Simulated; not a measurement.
# STM images of Fe(100)-(3x1)-Cu, top site

Constant-current images of Fe(100)-(3x1)-Cu, top site, simulated with LDA, 8 × 20 k-points in the plane, at a sample bias of −1.2 V and +1.2 V. Heights count from the topmost atom.

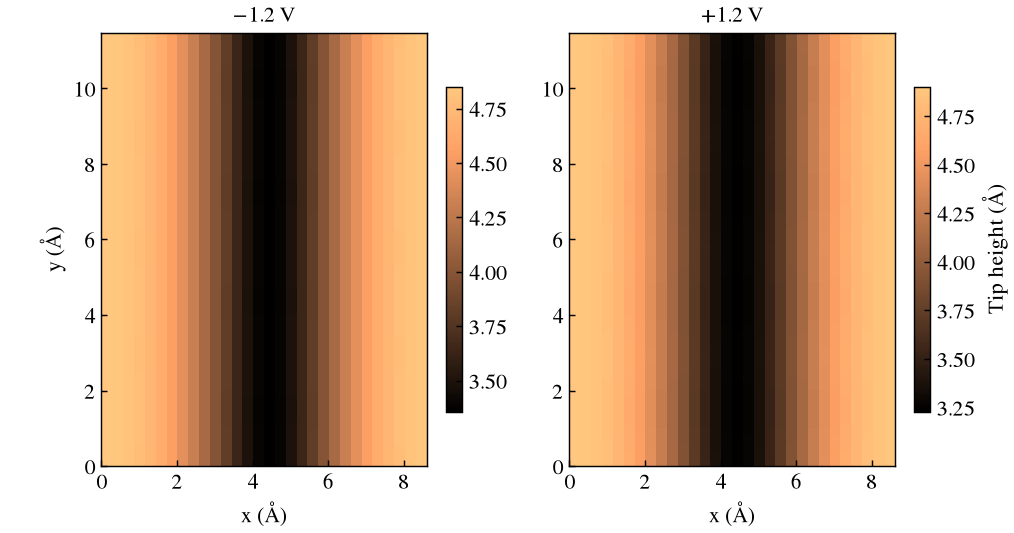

At −1.2 V, where electrons tunnel out of filled states of the sample, the tip stands highest along rows of Cu atoms, and its height varies by 1.50 Å. At +1.2 V, where electrons tunnel into empty states of the sample, the tip stands highest along rows of Cu atoms, and its height varies by 1.68 Å. Both polarities show the maximum at the same kind of site. The images rest on the density of states at the tip's centre (Tersoff–Hamann), without a real tip's shape or forces.

Measured cost: 14 min on 4 threads of Intel Xeon Platinum 8559C (Emerald Rapids), shared host (SCF and DOS, LDA, spin-polarised, Fe15Cu, 16 atoms, k-mesh 8×20×1, cutoff 420 eV).
